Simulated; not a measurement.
```cif
data_structure
_symmetry_space_group_name_H-M 'P 1'
_symmetry_Int_Tables_number 1
_cell_length_a 2.7788
_cell_length_b 2.7788
_cell_length_c 10.5224
_cell_angle_alpha 90.000
_cell_angle_beta 90.000
_cell_angle_gamma 120.000
_cell_volume 70.37
loop_
_atom_site_label
_atom_site_type_symbol
_atom_site_fract_x
_atom_site_fract_y
_atom_site_fract_z
_atom_site_occupancy
Si1 Si 0.00000 0.00000 0.00000 1
Se1 Se 0.00000 0.00000 0.50000 1
F1 F 0.00000 0.00000 0.84547 1
F2 F 0.00000 0.00000 0.15453 1
```

Space group P6/mmm; a structure generated by program, which may or may not match a known phase.

These are results of an electronic-structure code, DFT PBE, scalar-relativistic, plane waves, PAW, not measurements.

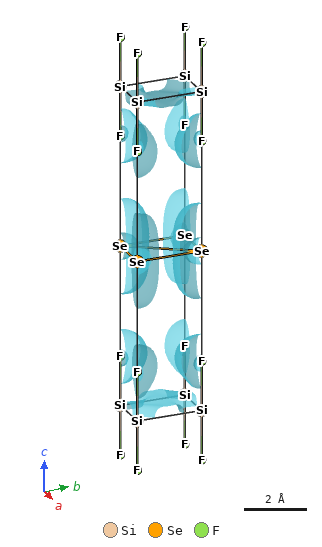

SiSeF$_{2}$. Isosurface of the ELF at 0.65 (cyan), seen slightly off an axis. Core shells and regions of very low density are left out. Sticks mark near contacts.

Describe the localisation domains.

At this value the surface marks out two regions on F in which the atom's valence shell and bonds are merged, one region wrapped around Se (its valence shell) and sheets that run through the cell in two directions, counted in one cell of 4 atoms. Any copies at cell faces, edges or corners count once.

Values along some short contacts:
Si–F (1.63 Å): the ELF peaks at about 0.80 between the atoms. Se–Se (2.78 Å): the ELF is about 0.35 at the midpoint.

The PBE cell relaxation behind this (4 atoms in its input) took 2 min (wall time) on one thread of Intel Xeon at 2.7 GHz, with a peak memory of 0.51 GiB. Command: `dft run input.yaml --threads 1 --pin off --max-ram 2560MiB --backend cpu --events-out ev --progress --plain --runs-dir out`. The host was shared, so the time is rough. The program was a development build.
